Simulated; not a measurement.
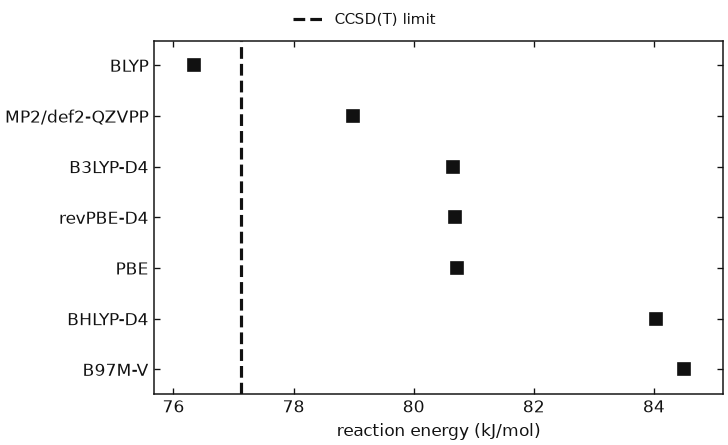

Electronic reaction energy of InHSCl₂ ([SH][In]([Cl])[Cl]) + NH₃ (N) → InNH₂Cl₂ ([NH2][In]([Cl])[Cl]) + H₂S (S) (SMILES in brackets) at several levels (functionals in def2-TZVPP unless a basis is named), isolated molecules at PBE0-D4 triple-zeta geometries, minima by their frequencies, no zero-point or thermal terms. The line is frozen-core CCSD(T) at the basis limit (MP2 extrapolated from triple and quadruple zeta, plus CCSD(T) less MP2 in a smaller set). No dispersion term is added to BLYP and PBE. The distance of MP2/def2-QZVPP to the limit includes basis error. Core potentials past Kr.

> Which level comes closest to the line (CCSD(T) limit), and which misses most?

Closest BLYP (76.3 kJ/mol), against 77.1 kJ/mol; farthest B97M-V (84.5 kJ/mol).

> Give the values.

| level | kJ/mol | less CCSD(T) limit |
| --- | --- | --- |
| BLYP | 76.3 | −0.8 |
| MP2/def2-QZVPP | 79.0 | 1.9 |
| B3LYP-D4 | 80.6 | 3.5 |
| revPBE-D4 | 80.7 | 3.6 |
| PBE | 80.7 | 3.6 |
| BHLYP-D4 | 84.0 | 6.9 |
| B97M-V | 84.5 | 7.4 |
| CCSD(T) limit | 77.1 | 0.0 |

Known limits of this run: outer-core shells are correlated without core-valence functions, which makes the correlated values less sure; spin-orbit coupling is left out, and with In it can shift these values.
